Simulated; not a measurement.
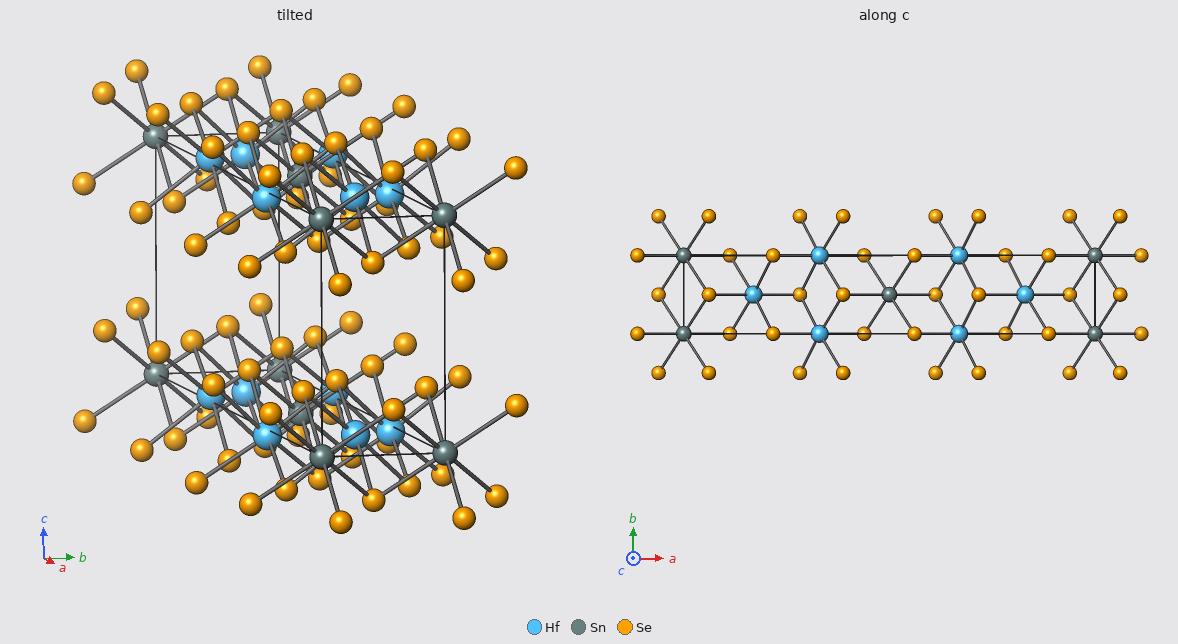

A ball-and-stick rendering, viewed slightly off an axis and along the c axis. The frame is the conventional unit cell; atoms at its boundary are shown with their periodic copies. Some neighbours outside the box are added. Cell: a = 19.95 Å, b = 3.80 Å, c = 7.15 Å, α = 90.00°, β = 90.90°, γ = 90.00°.

The structure was taken from a structure type filled with these elements by a generator (whether the compound takes this form wasn't checked). Earlier steps of the study, as a rule a relaxation of our own, may have changed the cell and positions, so they can lie some per cent off the listed ones. It was run through an electronic-structure code as a DFT input.

### Caption:

The structure is one of Hf2SnSe6. The lattice is base-centred monoclinic and the space group C2/m (No. 12). Cell content 4 Hf, 2 Sn, 12 Se; Z = 2. Each Hf atom is coordinated by six Se in a distorted octahedral arrangement at about 2.6 to 2.8 Å. The neighbours of Sn are six Se in an octahedral arrangement at about 2.7 to 2.8 Å. Se takes three kinds of site: 4i with three Hf in a trigonal pyramidal arrangement at about 2.6 to 2.7 Å; 4i with two Hf and one Sn in a trigonal pyramidal arrangement (about 2.7 Å to Hf, 2.8 Å to Sn); 4i with two Sn and one Hf in a trigonal pyramidal arrangement (about 2.7 Å to Sn, 2.8 Å to Hf). Not all metal-metal contacts are counted. The bonds build Hf2SnSe6 layers parallel to (001).

Run with DFT PBE, scalar-relativistic, plane waves, PAW and these settings: E_cut = 420 eV, k-points about 0.17 Å⁻¹ apart, Gaussian smearing of 0.02 eV, no spin polarisation.

### Does it come out as a metal, or with a gap?

A semiconductor at this level, with a gap of 0.41 eV, indirect.

### Predict the Bader charges.

Hf +1.98 e; Sn +1.24 e; Se -0.99 to -0.70 e.

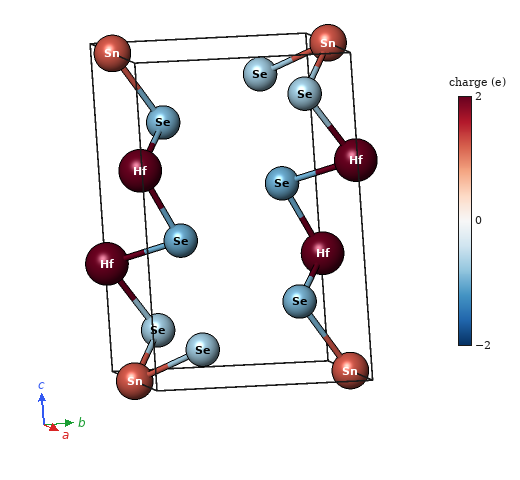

The atoms coloured by those charges. The run's cell of 9 atoms is drawn in a reduced setting, so axes and origin can differ from the first picture.

### Can this geometry be taken as optimised?

Yes. All forces vanish to within 0.01 eV/Å. The pressure is 0.0 GPa, close to zero.

The PBE single point behind this (9 atoms in its input) needed 7 min of wall time on 4 threads of Arm Neoverse V2, with a peak memory of 7.1 GiB. Command: `dft run input.yaml --threads 4 --pin off --max-ram 8192MiB --backend cpu --events-out ev --progress --plain --runs-dir out`. The host was shared, so the time is rough. The program was a development build.
